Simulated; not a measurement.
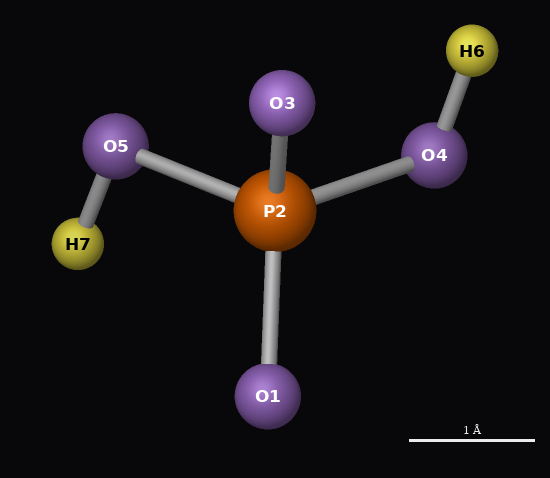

The view is orthographic, and the bar gives the scale. Charge −1, singlet. Computed geometry: PBE0-D4/def2-TZVPD optimisation.

Reconstruct the coordinates (Å) as seen: x to the right, y up, z towards the viewer, origin at the mean of the atomic positions.

```xyz
7
H2O4P
O   -0.06  -1.68   0.38
P    0.00  -0.19   0.37
O    0.06   0.67   1.58
O    1.27   0.25  -0.57
O   -1.27   0.32  -0.54
H    1.58   1.09  -0.21
H   -1.58  -0.46  -1.01
```

Run time: the PBE0-D4/def2-TZVPD relaxation behind this (7 atoms in its input) took 18 s of wall time on one NVIDIA H100 GPU, with 2 threads of AMD EPYC 7R13. The host and GPU were shared, and the program was a development build.
